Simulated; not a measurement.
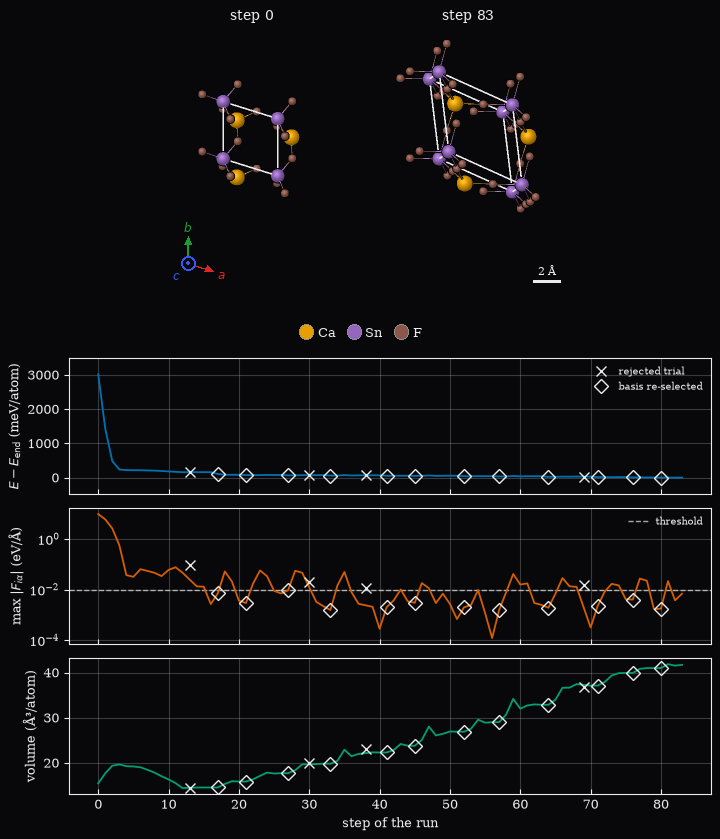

First and last geometry of a relaxation of solid CaSnF$_{4}$ (built on the BPO4-82 type type), with the history of the run. The picture is a ball-and-stick view of the cell of the calculation, seen along the c axis.

Method: DFT, PBEsol, plane waves, PAW. Set-up: plane-wave cutoff 420 eV; k-point mesh 6 × 6 × 6; occupations fermi dirac; smearing width 0.03 eV; no spin polarisation; cell and atoms relaxed; force threshold 0.01 eV/Å; at most 120 steps.

**Did the run converge, and what did it change?**

The run was cut off at its time limit before the relaxation converged, so the last structure is only a point on the way. The largest moves relative to the cell, 1.07 Å, are those of F atoms. Ca and Sn stay in place. Cell: a = b = c 5.156 → 6.918 Å (+34.2 %), α 122.7° → 114.1°, β 122.7° → 114.1°, γ 85.4° → 100.5°. Volume +170.0 %. Near-neighbour distances that change, for instance: Ca–Sn 3.115 → 4.363 Å, F–Sn 1.738 → 2.228 Å, Ca–F 1.666 → 2.137 Å. Bond angles that change, for instance: Ca–F–Sn 132.4° → 177.4°, F–Sn–F 113.0° → 121.4°, F–Ca–F 111.8° → 116.7°. The space group stays I-4 (No. 82). Over 67 accepted moves (83 points after the start) the energy falls by 3017 meV per atom. The largest force component goes from 9.8 to 0.0069 eV/Å. The pressure goes from 103.39 to −0.01 GPa. The line search rejected the trial steps at points 13, 30, 38, 69 of the run. The SCF was repeated 12 times at an unchanged geometry on a basis and grid sized afresh for the cell, which shifted the energy by 51.9 meV per atom at most.

Cost: the PBEsol relaxation behind this (6 atoms in its input) was stopped at its time limit after 9.3 min of wall time on 2 threads of Arm Neoverse V1, with a peak memory of 0.58 GiB. Command: `dft run input.yaml --threads 2 --pin off --max-ram 2211MiB --backend cpu --events-out ev --progress --plain --runs-dir out`. The host was shared, and the program was a development build.
